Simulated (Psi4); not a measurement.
**Single-point calculation, with input and output: CuCl**

- system: CuCl, SMILES [Cl][Cu]
- method: CCSD/cc-pVTZ, RHF (Psi4 1.11)

The geometry comes from this level: PBE0-D4/def2-TZVP.

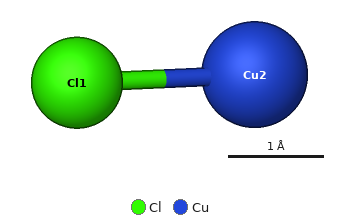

**Figure 1.** The input geometry (ball-and-stick view, seen at a tilt; atoms are numbered from 1 in the order of the input). Sticks mark near contacts.

### Input (job.json)
```
{
 "schema_name": "qcschema_input",
 "schema_version": 1,
 "molecule": {
  "schema_name": "qcschema_molecule",
  "schema_version": 2,
  "symbols": ["Cl", "Cu"],
  "geometry": [1.69754098, -0.65233346, 0.84357374, -1.64179406, 0.53857195, -0.83601484],
  "molecular_charge": 0,
  "molecular_multiplicity": 1,
  "fix_symmetry": "c1"
 },
 "driver": "energy",
 "model": {
  "method": "ccsd",
  "basis": "cc-pVTZ"
 },
 "keywords": {
  "puream": true,
  "e_convergence": 1e-09,
  "d_convergence": 1e-08,
  "scf_type": "pk",
  "num_frozen_docc": 10
 }
}
```

Hardware: 1 thread of AMD EPYC (Zen 3), 176 GiB of memory available, shared host.

Command:
```bash
psi4 --qcschema job.json -n 1 --memory 1600MB
```

### Output
```
Psi4 1.11 release

   => Loading Basis Set <=

    Name: CC-PVTZ
    Role: ORBITAL
    Keyword: BASIS

         ---------------------------------------------------------
                                   SCF
                              RHF Reference
                        1 Threads,   1525 MiB Core
         ---------------------------------------------------------

  ==> Geometry <==

    Molecular point group: c1
    Full point group: C_inf_v

    Geometry (in Bohr), charge = 0, multiplicity = 1:

       Center              X                  Y                   Z               Mass
    ------------   -----------------  -----------------  -----------------  -----------------
         CL          -0.000000000000     0.000000000000     2.521764595791    34.968852682000
         CU           0.000000000000    -0.000000000000    -1.401299513168    62.929597720000

  Running in c1 symmetry.

  Rotational constants: A = ************  B =      0.17401  C =      0.17401 [cm^-1]
  Rotational constants: A = ************  B =   5216.79297  C =   5216.79297 [MHz]
  Nuclear repulsion =  125.667077138529848

  Charge       = 0
  Multiplicity = 1
  Electrons    = 46
  Nalpha       = 23
  Nbeta        = 23

  ==> Algorithm <==

  SCF Algorithm Type is PK.
  DIIS enabled.
  MOM disabled.
  Fractional occupation disabled.
  Guess Type is SAD.
  Energy threshold   = 1.00e-09
  Density threshold  = 1.00e-08
  Integral threshold = 1.00e-12

  ==> Primary Basis <==

  Basis Set: CC-PVTZ
    Blend: CC-PVTZ
    Number of shells: 32
    Number of basis functions: 102
    Number of Cartesian functions: 123
    Spherical Harmonics?: true
    Max angular momentum: 4

  ==> Integral Setup <==

  Using in-core PK algorithm.
   Calculation information:
      Number of atoms:                   2
      Number of AO shells:              32
      Number of primitives:            276
      Number of atomic orbitals:       123
      Number of basis functions:       102

      Integral cutoff                 1.00e-12
      Number of threads:                 1

  Performing in-core PK
  Using 27599262 doubles for integral storage.
  We computed 139619 shell quartets total.
  Whereas there are 139656 unique shell quartets.

  ==> DiskJK: Disk-Based J/K Matrices <==

    J tasked:                  Yes
    K tasked:                  Yes
    wK tasked:                  No
    Memory [MiB]:             1144
    Schwarz Cutoff:          1E-12

  Minimum eigenvalue in the overlap matrix is 6.3358451140E-04.
  Reciprocal condition number of the overlap matrix is 1.4857237276E-04.
    Using symmetric orthogonalization.

  ==> Pre-Iterations <==

  SCF Guess: Superposition of Atomic Densities via on-the-fly atomic UHF (no occupation information).

   -------------------------
    Irrep   Nso     Nmo
   -------------------------
     A        102     102
   -------------------------
    Total     102     102
   -------------------------

  ==> Iterations <==

                        Total Energy        Delta E     RMS |[F,P]|

   @RHF iter SAD: -2095.10028112713871   -2.09510e+03   0.00000e+00
   @RHF iter   1: -2096.04432569700748   -9.44045e-01   3.97313e-02 ADIIS/DIIS
   @RHF iter   2: -2061.51551451564774    3.45288e+01   7.55925e-02 ADIIS/DIIS
   @RHF iter   3: -2098.42740134784253   -3.69119e+01   9.20922e-03 ADIIS/DIIS
   @RHF iter   4: -2098.53498852015082   -1.07587e-01   1.49177e-03 ADIIS/DIIS
   @RHF iter   5: -2098.54134343574333   -6.35492e-03   2.56244e-04 ADIIS/DIIS
   @RHF iter   6: -2098.54190694599174   -5.63510e-04   1.89373e-04 ADIIS/DIIS
   @RHF iter   7: -2098.54206607079186   -1.59125e-04   6.85450e-05 DIIS
   @RHF iter   8: -2098.54211035874459   -4.42880e-05   1.79976e-05 DIIS
   @RHF iter   9: -2098.54211393810283   -3.57936e-06   7.26797e-06 DIIS
   @RHF iter  10: -2098.54211526127801   -1.32318e-06   4.61206e-06 DIIS
   @RHF iter  11: -2098.54211556231576   -3.01038e-07   2.25484e-06 DIIS
   @RHF iter  12: -2098.54211560591966   -4.36039e-08   2.29339e-07 DIIS
   @RHF iter  13: -2098.54211560700742   -1.08776e-09   6.58268e-08 DIIS
   @RHF iter  14: -2098.54211560708291   -7.54881e-11   1.36946e-08 DIIS
   @RHF iter  15: -2098.54211560708609   -3.18323e-12   2.93327e-09 DIIS
  Energy and wave function converged.

  ==> Post-Iterations <==

    Orbital Energies [Eh]
    ---------------------

    Doubly Occupied:

       1A   -328.839025     2A   -104.749132     3A    -40.865892
       4A    -35.665902     5A    -35.665902     6A    -35.663302
       7A    -10.474971     8A     -7.941406     9A     -7.940612
      10A     -7.940612    11A     -5.059773    12A     -3.375675
      13A     -3.371964    14A     -3.371964    15A     -0.996014
      16A     -0.549275    17A     -0.549275    18A     -0.547752
      19A     -0.539328    20A     -0.539328    21A     -0.406180
      22A     -0.386848    23A     -0.386848

    Virtual:

      24A     -0.011241    25A      0.073566    26A      0.073566
      27A      0.127289    28A      0.152208    29A      0.280917
      30A      0.280917    31A      0.391714    32A      0.494848
      33A      0.544574    34A      0.544574    35A      0.570159
      36A      0.570159    37A      0.584889    38A      0.584889
      39A      0.669166    40A      0.759973    41A      0.759973
      42A      0.802772    43A      0.844476    44A      0.926752
      45A      0.926752    46A      1.133166    47A      1.143827
      48A      1.143827    49A      1.391871    50A      2.258129
      51A      2.265425    52A      2.265425    53A      2.317672
      54A      2.317672    55A      2.384368    56A      2.384368
      57A      2.406057    58A      2.406057    59A      2.481865
      60A      2.481865    61A      2.484589    62A      2.484589
      63A      2.543005    64A      2.651493    65A      2.651493
      66A      2.681280    67A      2.692040    68A      2.692040
      69A      3.257062    70A      3.976642    71A      3.976642
      72A      3.979122    73A      3.979122    74A      4.068879
      75A      4.068879    76A      4.139298    77A      4.436188
      78A      4.771750    79A      4.771750    80A      5.072572
      81A      5.314116    82A      8.589521    83A      8.589521
      84A      8.649595    85A      8.649595    86A      8.982418
      87A     14.462055    88A     14.462055    89A     14.463991
      90A     14.463991    91A     14.488864    92A     14.488864
      93A     14.588958    94A     14.636975    95A     14.636975
      96A     14.637113    97A     14.637113    98A     14.637150
      99A     14.637150   100A     14.637401   101A     14.637401
     102A     14.644496

    Final Occupation by Irrep:
              A
    DOCC [    23 ]
    NA   [    23 ]
    NB   [    23 ]

  @RHF Final Energy: -2098.54211560708609

   => Energetics <=

    Nuclear Repulsion Energy =            125.6670771385298480
    One-Electron Energy =               -3176.7644319886653648
    Two-Electron Energy =                 952.5552392430494137
    Total Energy =                      -2098.5421156070860889

Computation Completed

Properties will be evaluated at   0.000000,   0.000000,   0.000000 [a0]

Properties computed using the SCF density matrix

 Multipole Moments:

 ------------------------------------------------------------------------------------
     Multipole            Electronic (a.u.)      Nuclear  (a.u.)        Total (a.u.)
 ------------------------------------------------------------------------------------

 L = 1.  Multiply by 2.5417464519 to convert [e a0] to [Debye]
 Dipole X            :         -0.0000000           -0.0000000           -0.0000000
 Dipole Y            :          0.0000000            0.0000000            0.0000000
 Dipole Z            :         -4.7705548            2.2323122           -2.5382426
 Magnitude           :                                                    2.5382426

 ------------------------------------------------------------------------------------

	total time  =        255 seconds =       4.25 minutes
 MINTS: Wrapper to libmints.

   Calculation information:
      Number of threads:                 1
      Number of atoms:                   2
      Number of AO shells:              32
      Number of SO shells:              32
      Number of primitives:            276
      Number of atomic orbitals:       123
      Number of basis functions:       102

      Number of irreps:                  1
      Integral cutoff                 1.00e-12
      Number of functions per irrep: [ 102 ]

 OEINTS: Overlap, kinetic, potential, dipole, and quadrupole integrals
         stored in file 35.

      Computing two-electron integrals...done
      Computed 2514941 non-zero two-electron integrals.
        Stored in file 33.

	Wfn Parameters:
	--------------------
	Wavefunction         = CCSD
	Number of irreps     = 1
	Number of MOs        = 102
	Number of active MOs = 92
	AO-Basis             = NONE
	Semicanonical        = false
	Reference            = RHF
	Print Level          = 1

	IRREP	# MOs	# FZDC	# DOCC	# SOCC	# VIRT	# FZVR
	-----	-----	------	------	------	------	------
	 A	   102	    10	    13	    0	    79	    0
	Transforming integrals...
	IWL integrals will be deleted.
	(OO|OO)...
	Presorting SO-basis two-electron integrals.
	Sorting File: SO Ints (nn|nn) nbuckets = 1
	Constructing frozen core operators
	Starting first half-transformation.
	Sorting half-transformed integrals.
	First half integral transformation complete.
	Starting second half-transformation.
	Two-electron integral transformation complete.
	(OO|OV)...
	Starting second half-transformation.
	Two-electron integral transformation complete.
	(OO|VV)...
	Starting second half-transformation.
	Two-electron integral transformation complete.
	(OV|OO)...
	Starting first half-transformation.
	Sorting half-transformed integrals.
	First half integral transformation complete.
	Starting second half-transformation.
	Two-electron integral transformation complete.
	(OV|OV)...
	Starting second half-transformation.
	Two-electron integral transformation complete.
	(OV|VV)...
	Starting second half-transformation.
	Two-electron integral transformation complete.
	(VV|OO)...
	Starting first half-transformation.
	Sorting half-transformed integrals.
	First half integral transformation complete.
	Starting second half-transformation.
	Two-electron integral transformation complete.
	(VV|OV)...
	Starting second half-transformation.
	Two-electron integral transformation complete.
	(VV|VV)...
	Starting second half-transformation.
	Two-electron integral transformation complete.
	Frozen core energy     =  -1979.64050858918586

	Size of irrep 0 of <ab|cd> integrals:     38.950 (MW) /    311.601 (MB)
	Total:                                    38.950 (MW) /    311.601 (MB)

	Size of irrep 0 of <ia|bc> integrals:      6.410 (MW) /     51.276 (MB)
	Total:                                     6.410 (MW) /     51.276 (MB)

	Size of irrep 0 of tijab amplitudes:       1.055 (MW) /      8.438 (MB)
	Total:                                     1.055 (MW) /      8.438 (MB)

	Nuclear Rep. energy          =    125.66707713852985
	SCF energy                   =  -2098.54211560708609
	One-electron energy          =   -448.97692373094856
	Two-electron energy          =    204.40823957451920
	Reference energy             =  -2098.54211560708518

	total time  =         15 seconds =       0.25 minutes
            **************************
            *                        *
            *        CCENERGY        *
            *                        *
            **************************

    Nuclear Rep. energy (wfn)     =  125.667077138529848
    SCF energy          (wfn)     = -2098.542115607086089
    Reference energy    (file100) = -2098.542115607085179

    Input parameters:
    -----------------
    Wave function   =     CCSD
    Reference wfn   =     RHF
    Brueckner       =     No
    Memory (Mbytes) =     1600.0
    Maxiter         =     50
    R_Convergence   =     1.0e-07
    E_Convergence   =     1.0e-09
    Restart         =     Yes
    DIIS            =     Yes
    AO Basis        =     NONE
    ABCD            =     NEW
    Cache Level     =     2
    Cache Type      =     LOW
    Print Level     =     1
    Num. of threads =     1
    # Amps to Print =     10
    Print MP2 Amps? =     No
    Analyze T2 Amps =     No
    Print Pair Ener =     No
    Local CC        =     No
    SCS-MP2         =     False
    SCSN-MP2        =     False
    SCS-CCSD        =     False

MP2 correlation energy -1.0965815148577638
                Solving CC Amplitude Equations
                ------------------------------
  Iter             Energy              RMS        T1Diag      D1Diag    New D1Diag    D2Diag
  ----     ---------------------    ---------   ----------  ----------  ----------   --------
     0        -1.096581514857764    0.000e+00    0.000000    0.000000    0.000000    0.131360
     1        -0.923446745282851    1.473e-01    0.021148    0.063763    0.063763    0.135907
     2        -0.981034242054830    1.056e-01    0.013528    0.044990    0.044990    0.139596
     3        -0.991872361892152    2.439e-02    0.016030    0.057271    0.057271    0.142009
     4        -0.991467705320663    1.272e-02    0.018724    0.071299    0.071299    0.144037
     5        -0.990454402636248    9.363e-03    0.020187    0.080392    0.080392    0.144619
     6        -0.990930747859099    5.944e-03    0.022679    0.095968    0.095968    0.145135
     7        -0.991046441940027    3.645e-03    0.023862    0.103455    0.103455    0.145143
     8        -0.990905264074244    2.141e-03    0.024937    0.110357    0.110357    0.145153
     9        -0.990982714307749    9.118e-04    0.025228    0.112262    0.112262    0.145170
    10        -0.991121128130731    3.297e-04    0.025210    0.112159    0.112159    0.145164
    11        -0.991081663204200    2.466e-04    0.025309    0.112743    0.112743    0.145178
    12        -0.991055385030403    9.439e-05    0.025278    0.112569    0.112569    0.145171
    13        -0.991068430264749    3.850e-05    0.025292    0.112655    0.112655    0.145169
    14        -0.991064297858308    1.828e-05    0.025289    0.112640    0.112640    0.145168
    15        -0.991061508993833    1.009e-05    0.025288    0.112641    0.112641    0.145168
    16        -0.991063311676100    4.801e-06    0.025288    0.112643    0.112643    0.145168
    17        -0.991063606308898    3.121e-06    0.025288    0.112639    0.112639    0.145168
    18        -0.991063098924170    1.156e-06    0.025287    0.112638    0.112638    0.145168
    19        -0.991063053015637    5.645e-07    0.025287    0.112638    0.112638    0.145168
    20        -0.991063119023944    2.442e-07    0.025287    0.112637    0.112637    0.145168
    21        -0.991063091823388    1.129e-07    0.025287    0.112637    0.112637    0.145168
    22        -0.991063078166897    4.760e-08    0.025287    0.112637    0.112637    0.145168
    23        -0.991063083829855    2.772e-08    0.025287    0.112637    0.112637    0.145168
    24        -0.991063085132707    1.409e-08    0.025287    0.112637    0.112637    0.145168
    25        -0.991063084700861    9.121e-09    0.025287    0.112637    0.112637    0.145168
    26        -0.991063085620111    3.986e-09    0.025287    0.112637    0.112637    0.145168

    Iterations converged.

    Largest TIA Amplitudes:
             10   0         0.0762379744
              7   0         0.0481885269
             10   4        -0.0469172969
              7   4        -0.0263197558
              8   9        -0.0241676129
              9  10         0.0241676129
              5  12        -0.0220745347
              6  11         0.0220745347
              7   3        -0.0191341568
             10   3        -0.0187860281

    Largest TIjAb Amplitudes:
     11  11  16  16        -0.0317224423
     11  11  17  17        -0.0317224423
     12  12  16  16        -0.0317224423
     12  12  17  17        -0.0317224423
     11  11  14  14        -0.0282234994
     12  12  13  13        -0.0282234994
     10  10   8   8        -0.0195074926
     11  12  14  13        -0.0186326782
     12  11  13  14        -0.0186326782
     11  11  12  12        -0.0169865791

    SCF energy       (wfn)                    = -2098.542115607086089
    Reference energy (file100)                = -2098.542115607085179

    Opposite-spin MP2 correlation energy      =   -0.737206346348665
    Same-spin MP2 correlation energy          =   -0.359375168509099
    Singles MP2 correlation energy            =   -0.000000000000000
    MP2 correlation energy                    =   -1.096581514857764
      * MP2 total energy                      = -2099.638697121943096

    Opposite-spin CCSD correlation energy     =   -0.700493305119420
    Same-spin CCSD correlation energy         =   -0.290569780500691
    Singles CCSD correlation energy           =    0.000000000000000
    CCSD correlation energy                   =   -0.991063085620111
      * CCSD total energy                     = -2099.533178692705405

    Psi4 run time: 0:08:32.07
```

### File result.json
```
{
 "driver": "energy",
 "model": {
  "method": "ccsd",
  "basis": "cc-pVTZ"
 },
 "success": true,
 "return_result": -2099.5331786927054,
 "properties": {
  "calcinfo_nbasis": 102,
  "calcinfo_nmo": 102,
  "calcinfo_nalpha": 23,
  "calcinfo_nbeta": 23,
  "calcinfo_natom": 2,
  "nuclear_repulsion_energy": 125.66707713852985,
  "return_energy": -2099.5331786927054,
  "scf_one_electron_energy": -3176.7644319886654,
  "scf_two_electron_energy": 952.5552392430494,
  "scf_dipole_moment": [-5.585933014075623e-13, 3.279454128772293e-14, -2.5382425515628695],
  "scf_total_energy": -2098.542115607086,
  "scf_iterations": 15,
  "mp2_same_spin_correlation_energy": -0.3593751685090991,
  "mp2_opposite_spin_correlation_energy": -0.7372063463486647,
  "mp2_singles_energy": -7.690950815019225e-28,
  "mp2_doubles_energy": -1.0965815148577638,
  "mp2_correlation_energy": -1.0965815148577638,
  "mp2_total_energy": -2099.638697121943,
  "ccsd_same_spin_correlation_energy": -0.29056978050069127,
  "ccsd_opposite_spin_correlation_energy": -0.7004933051194197,
  "ccsd_singles_energy": 0.0,
  "ccsd_doubles_energy": -0.9910630856201109,
  "ccsd_correlation_energy": -0.9910630856201111,
  "ccsd_total_energy": -2099.5331786927054,
  "ccsd_iterations": 26
 }
}
```

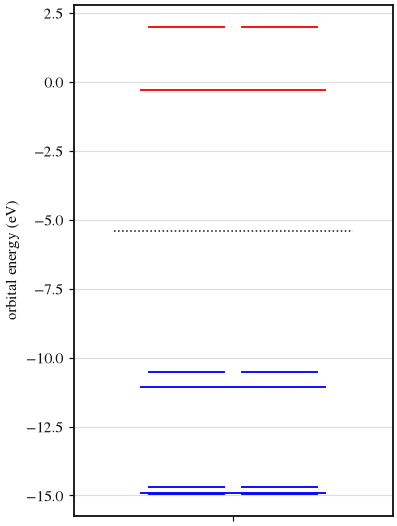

**Figure 2.** Orbital energies near the frontier (SCF reference); the dotted line parts filled from empty levels, and levels within 0.02 eV of each other stand side by side. Highest filled −10.53 eV, lowest empty −0.31 eV, 10.22 eV apart.

### Results in brief

| quantity | value |
| --- | --- |
| outcome | converged |
| total energy | −2099.533179 hartree |
| SCF energy | −2098.542116 hartree |
| MP2 energy | −2099.638697 hartree |
| CCSD energy | −2099.533179 hartree |
| correlation energy | −0.991063 hartree |
| basis functions | 102 |
| T1 diagnostic | 0.025 |
| HOMO of the SCF reference | −10.53 eV |
| LUMO of the SCF reference | −0.31 eV |
| wall time | 8.6 min |
| peak memory | 1.4 GiB |

### Notes

Further notes kept with the run: large T1.
